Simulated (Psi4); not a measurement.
# MgHCl (SMILES [MgH][Cl]) at 3 levels

We compute a comparison of 3 runs (B3LYP/6-31G*, PBE0/def2-SVP, EOM-CC2/6-311G*) of MgHCl. 

The calculation is run with Psi4 1.11.

1 further run of the same task is left out (set aside as unsound or not needed).

## (1) The structure to begin with

MgHCl has 3 atoms, charge 0, and is taken as a singlet. As SMILES, `[MgH][Cl]`. The coordinates come from a PBE0-D4/def2-TZVP relaxation.

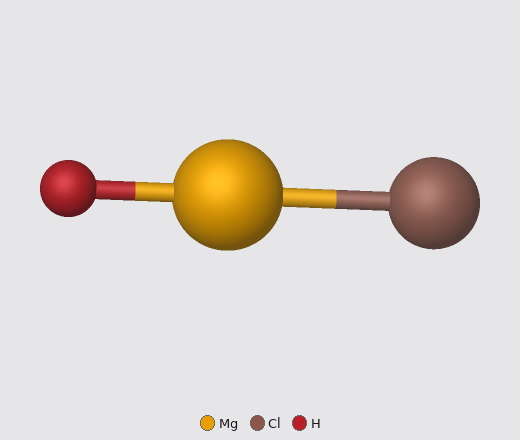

The structure, seen from a chosen angle (magnesium amber, chlorine brown, hydrogen red).

## (2) A single-point energy at B3LYP/6-31G(d) (Cartesian functions) (run 1)

Contents of run_ase.py:

```python
import numpy as np
from ase.calculators.psi4 import Psi4
from ase import Atoms

atoms = Atoms(['Mg', 'Cl', 'H'], positions=[
    [-0.150000, -0.002000, -0.082600],
    [1.766500, -0.265500, 0.937500],
    [-1.627500, 0.202700, -0.868200],
])
calc = Psi4(atoms=atoms, method='b3lyp', basis='6-31G*', memory='1600MB', num_threads=1, charge=0, multiplicity=1, label='clhmg', reference='rks')
calc.psi4.set_options({'puream': False, 'e_convergence': 1e-09, 'd_convergence': 1e-08, 'scf_type': 'pk', 'dft_radial_points': 99, 'dft_spherical_points': 590})
atoms.calc = calc

print(f'energy: {atoms.get_potential_energy():.6f} eV')
```

Started as:

```
$ python run_ase.py
```

clhmg.dat:

```text
[...]
  Running in c1 symmetry.
[...]
  Nuclear repulsion =   55.450201829477763
[...]
  Multiplicity = 1
[...]
  Nalpha       = 15
  Nbeta        = 15
[...]
    Number of basis functions: 40
[...]
   @RKS iter   1:  -660.87280441135715   -3.32182e-01   7.88296e-03 ADIIS/DIIS
[...]
   @RKS iter   9:  -660.94145251857174   -3.29692e-12   2.08640e-09 DIIS
[...]
  @RKS Final Energy:  -660.94145251857174
   => Energetics <=
    Nuclear Repulsion Energy =             55.4502018294777628
    One-Electron Energy =               -1026.5401503418217999
    Two-Electron Energy =                 346.5397295781762068
    DFT Exchange-Correlation Energy =     -36.3912335844039276
    Empirical Dispersion Energy =           0.0000000000000000
    VV10 Nonlocal Energy =                  0.0000000000000000
    Total Energy =                       -660.9414525185717366
[...]
 Multipole Moments:
 ------------------------------------------------------------------------------------
     Multipole            Electronic (a.u.)      Nuclear  (a.u.)        Total (a.u.)
 ------------------------------------------------------------------------------------
 L = 1.  Multiply by 2.5417464519 to convert [e a0] to [Debye]
 Dipole X            :          2.6292052           -3.1790668           -0.5498616
 Dipole Y            :         -0.3643171            0.4385504            0.0742333
 Dipole Z            :          1.3979430           -1.6913495           -0.2934066
 Magnitude           :                                                    0.6276510
[...]
```

The script printed:

```text
energy: -17985.133004 eV
```

It took 4.2 s on 1 thread of Intel Xeon 6975P-C (Granite Rapids), shared host; peak memory 0.38 GiB.

## (3) A single-point energy at PBE0/def2-SVP (run 2)

Contents of job.py:

```python
import psi4

psi4.set_memory('1600 MB')
psi4.set_num_threads(1)
psi4.core.set_output_file('clhmg.out', False)

geom = psi4.geometry("""
0 1
Mg    -0.150000    -0.002000    -0.082600
Cl     1.766500    -0.265500     0.937500
H     -1.627500     0.202700    -0.868200
symmetry c1
""")

options = {'basis': 'def2-SVP', 'puream': True, 'e_convergence': 1e-09, 'd_convergence': 1e-08, 'scf_type': 'pk', 'dft_radial_points': 99, 'dft_spherical_points': 590}
psi4.set_options(options)

e, wfn = psi4.energy("pbe0", return_wfn=True)
print('E =', round(e, 9))
```

Started as:

```
$ python job.py
```

clhmg.out:

```text
[...]
  Running in c1 symmetry.
[...]
  Nuclear repulsion =   55.450201829477777
[...]
  Multiplicity = 1
[...]
  Nalpha       = 15
  Nbeta        = 15
[...]
    Number of basis functions: 41
[...]
   @RKS iter   1:  -660.40914292414152   -3.53696e-01   6.83875e-03 DIIS/ADIIS
[...]
   @RKS iter   9:  -660.46030929785923   -2.84217e-12   2.08003e-09 DIIS
[...]
  @RKS Final Energy:  -660.46030929785923
   => Energetics <=
    Nuclear Repulsion Energy =             55.4502018294777770
    One-Electron Energy =               -1026.1464384621469890
    Two-Electron Energy =                 344.1197791117032807
    DFT Exchange-Correlation Energy =     -33.8838517768933301
    Empirical Dispersion Energy =           0.0000000000000000
    VV10 Nonlocal Energy =                  0.0000000000000000
    Total Energy =                       -660.4603092978593395
[...]
 Multipole Moments:
 ------------------------------------------------------------------------------------
     Multipole            Electronic (a.u.)      Nuclear  (a.u.)        Total (a.u.)
 ------------------------------------------------------------------------------------
 L = 1.  Multiply by 2.5417464519 to convert [e a0] to [Debye]
 Dipole X            :          3.0316757           -3.5954100           -0.5637343
 Dipole Y            :         -0.4083945            0.4821640            0.0737695
 Dipole Z            :         -0.0000000            0.0000000           -0.0000000
 Magnitude           :                                                    0.5685405
[...]
```

On the terminal:

```text
E = -660.460309298
```

It took 4.5 s on 1 thread of Intel Xeon 6975P-C (Granite Rapids), shared host; peak memory 0.36 GiB.

## (4) The vertical excitations at EOM-CC2/6-311G(d) (sfX2C) (run 3)

Contents of job.inp:

```
memory 1600 mb

molecule {
  0 1
  Mg    -0.150000    -0.002000    -0.082600
  Cl     1.766500    -0.265500     0.937500
  H     -1.627500     0.202700    -0.868200
  symmetry c1
}

set basis 6-311G*
set freeze_core true
set scf_type pk
set roots_per_irrep [4]
set relativistic x2c

e, wfn = energy("eom-cc2", return_wfn=True)
```

Started as:

```
$ psi4 job.inp job.out -n 1
```

job.out:

```text
[...]
  Running in c1 symmetry.
[...]
  Nuclear repulsion =   55.450201829477777
[...]
  Multiplicity = 1
[...]
  Nalpha       = 15
  Nbeta        = 15
[...]
    Number of basis functions: 55
[...]
    WARNING: The X2C and Dirac Hamiltonians have substatially different eigenvalues!
             This is probably caused by the recontraction of the basis set.
[...]
   @RHF iter   1:  -661.31285976917900   -6.91347e-01   5.69371e-03 ADIIS/DIIS
[...]
   @RHF iter  10:  -661.34853032652848   -2.16005e-12   3.25212e-09 DIIS
[...]
  @RHF Final Energy:  -661.34853032652848
   => Energetics <=
    Nuclear Repulsion Energy =             55.4502018294777770
    One-Electron Energy =               -1028.6599896096563498
    Two-Electron Energy =                 311.8612574536500119
    Total Energy =                       -661.3485303265285893
[...]
 Multipole Moments:
 ------------------------------------------------------------------------------------
     Multipole            Electronic (a.u.)      Nuclear  (a.u.)        Total (a.u.)
 ------------------------------------------------------------------------------------
 L = 1.  Multiply by 2.5417464519 to convert [e a0] to [Debye]
 Dipole X            :          2.8850522           -3.5954100           -0.7103578
 Dipole Y            :         -0.3890486            0.4821640            0.0931155
 Dipole Z            :         -0.0000000            0.0000000           -0.0000000
 Magnitude           :                                                    0.7164347
[...]
      * MP2 total energy                      = -661.514230124919095
[...]
                     Excitation Energy              Total Energy
[...]
```

Wall time 4.8 s (1 thread of Intel Xeon 6975P-C (Granite Rapids), shared host); peak memory 0.25 GiB.

The roots found:

```tsv
excited state	energy (eV)
1	6.745
2	6.745
3	7.036
4	7.036
```

## (5) All runs side by side

```tsv
run	level	Cartesian functions	task	energy (Eh)	dipole moment (D)	HOMO energy (eV)	LUMO energy (eV)	wall time
1	B3LYP/6-31G* (Cartesian functions)	yes	energy	-660.941453	1.60	-8.10	-1.17	4.2 s
2	PBE0/def2-SVP	no	energy	-660.460309	1.45	-8.27	-0.86	4.5 s
3	EOM-CC2/6-311G* (sfX2C)	no	excited	-661.515496	–	-11.26	1.17	4.8 s
```

## (6) Summary of results

| quantity | value |
| --- | --- |
| run 3: ground-state or mean-field energy | -661.51550 Eh |
| run 3: HOMO energy (Hartree–Fock orbitals) | -11.26 eV |
| run 3: LUMO energy (Hartree–Fock orbitals) | 1.17 eV |
| run 3: HOMO–LUMO gap (Hartree–Fock orbitals) | 12.44 eV |
| run 3: T1 diagnostic | 0.011 |
| run 3: lowest excitation energy | 6.74 eV |

Totals of different functionals can't be ranked against each other. Some runs of one species differ in core potentials or relativity; totals across that change don't compare. All runs together took 14 s, the longest 4.8 s.
